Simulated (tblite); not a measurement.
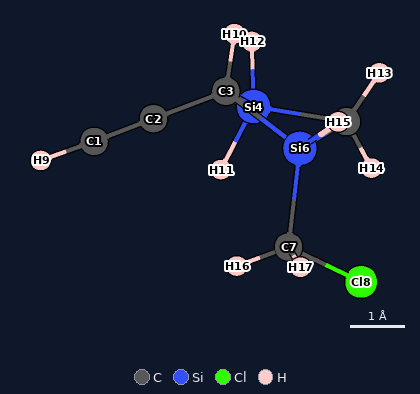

*The starting structure (ball-and-stick view, seen at a tilt; atoms are numbered from 1 in the order of the input).*

**Run report: C$_{5}$H$_{9}$ClSi$_{2}$, geometry relaxation (part 1 of 2)**

C$_{5}$H$_{9}$ClSi$_{2}$, computed with GFN2-xTB geometry optimisation, gas phase (tblite 0.8.0).

It belongs to a series of runs on one base structure; here: constitutional isomer.

Input:
```
{"job": {"kind": "relax", "xc": "GFN2-xTB", "basis": "xTB"}, "charge": 0, "multiplicity": 1}
C     -2.193600    -1.818400    -1.233400
C     -1.735000    -1.088600    -0.397700
C     -1.169000    -0.211100     0.621300
Si    -0.813800     1.489200    -0.087300
C      0.684400     1.488500     1.065200
Si     0.607300    -0.396700     0.965800
C      1.741600    -0.929300    -0.395900
Cl     3.032900     0.322300    -0.496900
H     -2.626200    -2.469300    -1.968800
H     -1.774100    -0.121400     1.563500
H     -0.489500     1.462000    -1.499000
H     -1.778400     2.487800     0.331600
H      0.494700     1.856900     2.086400
H      1.555200     1.917600     0.514600
H      0.902500    -1.013800     2.255200
H      1.273000    -1.122100    -1.345800
H      2.281100    -1.841600    -0.040100
```

The first line tells a small driver script what to run in tblite; the rest is the geometry in Å.

Run on 1 CPU thread, shared host.

Command:
```bash
OMP_NUM_THREADS=1 python <driver script> task.json out
```

The program's output:
```
step      E/eV     max force
  0    -630.04574    3.309
  1    -630.32244    2.360
  2    -630.33051    5.919
  3    -630.51725    0.934
  4    -630.59831    0.920
  5    -630.69609    1.144
  6    -630.71680    0.579
  7    -630.73335    0.405
  8    -630.74647    0.753
  9    -630.76573    0.742
 10    -630.77923    0.357
 11    -630.78749    0.246
 12    -630.79279    0.330
 13    -630.79677    0.305
 14    -630.80051    0.152
 15    -630.80424    0.160
 16    -630.80784    0.233
 17    -630.81112    0.255
 18    -630.81370    0.158
 19    -630.81577    0.109
 20    -630.81770    0.128
 21    -630.81962    0.136
 22    -630.82150    0.110
 23    -630.82329    0.109
 24    -630.82508    0.127
 25    -630.82708    0.149
 26    -630.82921    0.132
 27    -630.83105    0.093
 28    -630.83262    0.098
 29    -630.83415    0.109
 30    -630.83562    0.106
 31    -630.83688    0.106
 32    -630.83786    0.089
 33    -630.83861    0.077
 34    -630.83927    0.061
 35    -630.83990    0.083
 36    -630.84057    0.081
 37    -630.84132    0.086
 38    -630.84215    0.086
 39    -630.84305    0.071
 40    -630.84406    0.096
 41    -630.84522    0.089
 42    -630.84646    0.106
 43    -630.84773    0.107
 44    -630.84907    0.089
 45    -630.85063    0.119
 46    -630.85246    0.122
 47    -630.85444    0.129
 48    -630.85636    0.091
 49    -630.85807    0.083
 50    -630.85973    0.099
 51    -630.86156    0.111
 52    -630.86346    0.099
 53    -630.86518    0.094
 54    -630.86667    0.093
 55    -630.86769    0.130
 56    -630.86782    0.143
 57    -630.86913    0.063
 58    -630.86972    0.070
 59    -630.87059    0.077
 60    -630.87111    0.057
 61    -630.87203    0.062
 62    -630.87287    0.141
 63    -630.87392    0.172
 64    -630.87506    0.147
 65    -630.87600    0.070
 66    -630.87700    0.065
 67    -630.87806    0.170
 68    -630.87898    0.130
 69    -630.87968    0.111
 70    -630.88033    0.059
 71    -630.88085    0.088
 72    -630.88144    0.126
 73    -630.88230    0.138
 74    -630.88290    0.076
 75    -630.88330    0.040
 76    -630.88366    0.077
 77    -630.88413    0.120
 78    -630.88475    0.123
 79    -630.88543    0.080
 80    -630.88604    0.068
 81    -630.88653    0.070
 82    -630.88700    0.097
 83    -630.88748    0.099
 84    -630.88799    0.077
 85    -630.88860    0.057
 86    -630.88931    0.085
 87    -630.89002    0.076
 88    -630.89068    0.064
 89    -630.89109    0.047
 90    -630.89139    0.039
 91    -630.89184    0.046
 92    -630.89231    0.063
 93    -630.89280    0.074
 94    -630.89326    0.073
 95    -630.89369    0.062
 96    -630.89409    0.048
 97    -630.89440    0.039
 98    -630.89459    0.035
 99    -630.89472    0.034
100    -630.89485    0.025
101    -630.89507    0.027
102    -630.89523    0.036
103    -630.89542    0.034
104    -630.89555    0.031
105    -630.89567    0.031
106    -630.89577    0.024
107    -630.89585    0.021
108    -630.89589    0.018
109    -630.89592    0.023
110    -630.89594    0.014
111    -630.89597    0.019
112    -630.89603    0.017
113    -630.89606    0.015
114    -630.89612    0.017
115    -630.89618    0.021
116    -630.89626    0.024
117    -630.89633    0.019
118    -630.89638    0.014
119    -630.89642    0.014
120    -630.89647    0.017
121    -630.89653    0.020
122    -630.89658    0.015
123    -630.89661    0.009
```

Trajectory as extended XYZ (Å, eV, eV/Å), 13 of the 124 frames kept, from step=0 to step=123:
```
17
Properties=species:S:1:pos:R:3:forces:R:3 step=0 energy=-630.04574
C    -2.1936   -1.8184   -1.2334   -0.2700  -0.3710  -0.3690
C    -1.7350   -1.0886   -0.3977   -0.2530   0.0240   0.9330
C    -1.1690   -0.2111    0.6213   -2.9390  -1.1930  -0.9420
Si   -0.8138    1.4892   -0.0873   -0.4670   1.4970   0.1310
C     0.6844    1.4885    1.0652    0.8020   0.5750  -0.4680
Si    0.6073   -0.3967    0.9658    1.5250  -0.0110   2.0970
C     1.7416   -0.9293   -0.3959    1.3950  -1.0410   0.3190
Cl    3.0329    0.3223   -0.4969    0.0080  -0.5110  -0.5560
H    -2.6262   -2.4693   -1.9688    0.4140   0.5620   0.5360
H    -1.7741   -0.1214    1.5635    0.3370  -0.4430  -1.0170
H    -0.4895    1.4620   -1.4990   -0.0120   0.0340  -0.1910
H    -1.7784    2.4878    0.3316   -0.3010   0.2210  -0.1810
H     0.4947    1.8569    2.0864    0.4420   0.1970  -0.7790
H     1.5552    1.9176    0.5146   -0.5900   0.1070   1.3180
H     0.9025   -1.0138    2.2552    0.1470  -0.3320   0.1100
H     1.2730   -1.1221   -1.3458    0.1850   0.1330  -0.3300
H     2.2811   -1.8416   -0.0401   -0.4220   0.5530  -0.6110
17
Properties=species:S:1:pos:R:3:forces:R:3 step=10 energy=-630.77923
C    -2.2265   -1.8513   -1.2374   -0.0900  -0.1960  -0.2160
C    -1.7862   -1.1452   -0.3762    0.2170   0.1820   0.2170
C    -1.2049   -0.2431    0.5682    0.0420   0.2000  -0.1910
Si   -0.8783    1.5801   -0.0527    0.1380  -0.0480   0.0710
C     0.6996    1.5373    1.0553   -0.1630  -0.0840   0.0380
Si    0.6607   -0.3868    1.0785    0.0520   0.3080  -0.0140
C     1.8121   -0.9863   -0.3390   -0.0570   0.1260  -0.0600
Cl    3.1139    0.2025   -0.6406    0.0420  -0.1050   0.0300
H    -2.6235   -2.4839   -1.9774    0.0130   0.0450   0.0990
H    -1.8223   -0.2020    1.4687    0.0290  -0.1170  -0.0240
H    -0.5406    1.5353   -1.4798   -0.0840   0.1080   0.0710
H    -1.8884    2.5957    0.2700    0.0540  -0.0980  -0.0490
H     0.5160    1.9769    2.0366    0.0390  -0.0670  -0.1030
H     1.6016    2.0025    0.6616   -0.1610  -0.0490   0.0430
H     0.9582   -1.1147    2.3136    0.0360  -0.0480   0.0170
H     1.2928   -1.0810   -1.2881   -0.1140  -0.0560   0.0140
H     2.3088   -1.9240   -0.1228    0.0080  -0.1010   0.0570
17
Properties=species:S:1:pos:R:3:forces:R:3 step=20 energy=-630.81770
C    -2.2036   -1.8628   -1.2358    0.0590   0.0440   0.0510
C    -1.7143   -1.1375   -0.4156   -0.0360  -0.1030  -0.0660
C    -1.1606   -0.2328    0.5342   -0.0330   0.0820   0.0100
Si   -0.8799    1.6005   -0.0470   -0.0120   0.0320   0.0030
C     0.6819    1.5591    1.0780    0.0000   0.0450  -0.0630
Si    0.6880   -0.3532    1.0901    0.0360   0.0170   0.0090
C     1.7965   -0.9951   -0.3351   -0.0190  -0.0780   0.0200
Cl    3.1534    0.1141   -0.6628    0.0040   0.0090  -0.0100
H    -2.6341   -2.5025   -1.9421   -0.0210  -0.0790  -0.0780
H    -1.7918   -0.2566    1.4263    0.0000   0.0430   0.0040
H    -0.5775    1.6363   -1.4839    0.0040   0.0280   0.1100
H    -1.9179    2.5914    0.2613    0.0460  -0.0880   0.0390
H     0.5055    1.9919    2.0599    0.0050  -0.0070  -0.0350
H     1.5703    2.0338    0.6736   -0.0020   0.0230   0.0400
H     0.9851   -1.1267    2.3027    0.0000   0.0570  -0.0020
H     1.2393   -1.0944   -1.2631    0.0170   0.0110  -0.0240
H     2.2525   -1.9534   -0.1022   -0.0480  -0.0370  -0.0090
17
Properties=species:S:1:pos:R:3:forces:R:3 step=31 energy=-630.83688
C    -2.1600   -1.8970   -1.2502    0.0310   0.0350   0.0420
C    -1.6841   -1.1507   -0.4401    0.0140  -0.0040  -0.0640
C    -1.1429   -0.2238    0.5015   -0.0420   0.0040   0.0230
Si   -0.8844    1.6237   -0.0331   -0.0390   0.0430  -0.0200
C     0.6882    1.5895    1.0709   -0.0600   0.0710  -0.0500
Si    0.7039   -0.3195    1.0725   -0.0550  -0.0630   0.0180
C     1.7655   -1.0384   -0.3448    0.0100  -0.0280   0.0030
Cl    3.1757    0.0054   -0.6629    0.0280  -0.0150  -0.0200
H    -2.5914   -2.5557   -1.9429    0.0400  -0.0070  -0.0030
H    -1.7848   -0.2464    1.3858    0.0110   0.0090   0.0360
H    -0.5718    1.7551   -1.4564   -0.0320   0.0080   0.0210
H    -1.9581    2.5404    0.3603    0.0320  -0.0140  -0.0090
H     0.4949    2.0012    2.0577    0.0220  -0.0160   0.0310
H     1.5658    2.0984    0.6873    0.0190  -0.0340  -0.0250
H     1.0064   -1.0375    2.3132    0.0150  -0.0110   0.0400
H     1.2079   -1.1112   -1.2754    0.0190   0.0230  -0.0120
H     2.1620   -2.0215   -0.1048   -0.0120  -0.0010  -0.0120
17
Properties=species:S:1:pos:R:3:forces:R:3 step=41 energy=-630.84522
C    -2.1088   -1.9077   -1.2537    0.0030  -0.0450  -0.0580
C    -1.6676   -1.1324   -0.4526    0.0180   0.0020   0.0440
C    -1.1513   -0.2047    0.5021   -0.0220  -0.0410  -0.0180
Si   -0.9101    1.6504   -0.0164    0.0130  -0.0160   0.0120
C     0.6821    1.5921    1.0562   -0.0190   0.0850  -0.0180
Si    0.6985   -0.3160    1.0682   -0.0610   0.0200  -0.0320
C     1.7491   -1.0624   -0.3445    0.0230   0.0210  -0.0560
Cl    3.2110   -0.0882   -0.6619    0.0160  -0.0050   0.0690
H    -2.4957   -2.5897   -1.9514    0.0230   0.0330   0.0130
H    -1.7956   -0.2398    1.3840   -0.0020  -0.0130   0.0200
H    -0.6241    1.8271   -1.4394   -0.0290  -0.0150   0.0030
H    -1.9882    2.5431    0.4128    0.0200   0.0130   0.0100
H     0.5170    1.9981    2.0505    0.0250   0.0220   0.0160
H     1.5584    2.0874    0.6564    0.0510   0.0340  -0.0340
H     1.0204   -0.9860    2.3293    0.0030  -0.0630   0.0350
H     1.2048   -1.0922   -1.2842   -0.0680  -0.0170  -0.0130
H     2.0932   -2.0671   -0.1169    0.0050  -0.0150   0.0080
17
Properties=species:S:1:pos:R:3:forces:R:3 step=51 energy=-630.86156
C    -1.9585   -1.9246   -1.2852   -0.0340  -0.0250  -0.0090
C    -1.6395   -1.1282   -0.4465    0.0290   0.0540   0.0220
C    -1.1802   -0.1865    0.5274    0.0000   0.0000  -0.0490
Si   -0.9619    1.6838    0.0307    0.0240  -0.0650   0.0220
C     0.6975    1.6188    1.0029   -0.0080   0.0270   0.0180
Si    0.6784   -0.2909    1.0572   -0.0230   0.0360  -0.0330
C     1.6879   -1.0948   -0.3484    0.0650   0.0100  -0.0530
Cl    3.2540   -0.2616   -0.5473   -0.0100   0.0080   0.0030
H    -2.2733   -2.6296   -1.9979    0.0220   0.0760   0.0440
H    -1.8217   -0.2520    1.4095   -0.0150  -0.0310  -0.0360
H    -0.7894    1.9001   -1.4049    0.0130  -0.0400  -0.0070
H    -2.0020    2.5800    0.5372   -0.0010  -0.0020   0.0500
H     0.6249    2.0419    2.0020   -0.0590   0.0380  -0.0160
H     1.5577    2.0900    0.5396    0.0050  -0.0170  -0.0730
H     1.0134   -0.9539    2.3156    0.0160  -0.0510   0.0970
H     1.1781   -1.0472   -1.3072   -0.0010   0.0510  -0.0090
H     1.9278   -2.1332   -0.1462   -0.0240  -0.0700   0.0290
17
Properties=species:S:1:pos:R:3:forces:R:3 step=62 energy=-630.87287
C    -1.8772   -1.9158   -1.2995    0.0160   0.0800   0.0560
C    -1.5975   -1.1104   -0.4547   -0.0470  -0.1170  -0.0640
C    -1.1869   -0.1838    0.5525   -0.0280   0.0150  -0.0240
Si   -0.9953    1.6858    0.0644   -0.0190  -0.0350  -0.0180
C     0.7056    1.6341    0.9529    0.0270  -0.0070   0.0250
Si    0.6737   -0.2762    1.0755    0.0170   0.0090  -0.0170
C     1.6574   -1.1020   -0.3404    0.0140  -0.0150  -0.0070
Cl    3.2851   -0.3763   -0.4543   -0.0300  -0.0410   0.0050
H    -2.1443   -2.6143   -2.0354   -0.0140   0.0350   0.0060
H    -1.8509   -0.2877    1.4125    0.0100  -0.0200   0.0030
H    -0.8930    1.8827   -1.3794   -0.0210   0.0150  -0.0190
H    -1.9865    2.5872    0.6569   -0.0020  -0.0270  -0.0170
H     0.6729    2.1176    1.9258    0.0440  -0.0070   0.0050
H     1.5445    2.0673    0.4159   -0.0100  -0.0210   0.0130
H     1.0018   -0.9551    2.3338    0.0080   0.0520   0.0060
H     1.1820   -0.9732   -1.3110    0.0230   0.0470   0.0430
H     1.8017   -2.1678   -0.1770    0.0120   0.0370   0.0030
```

Time and hardware: the GFN2-xTB geometry optimisation behind this (17 atoms in its input) took 1.1 s of wall time on one thread of Arm Neoverse V2, with a peak memory of 0.18 GiB. The machine was shared with other jobs.
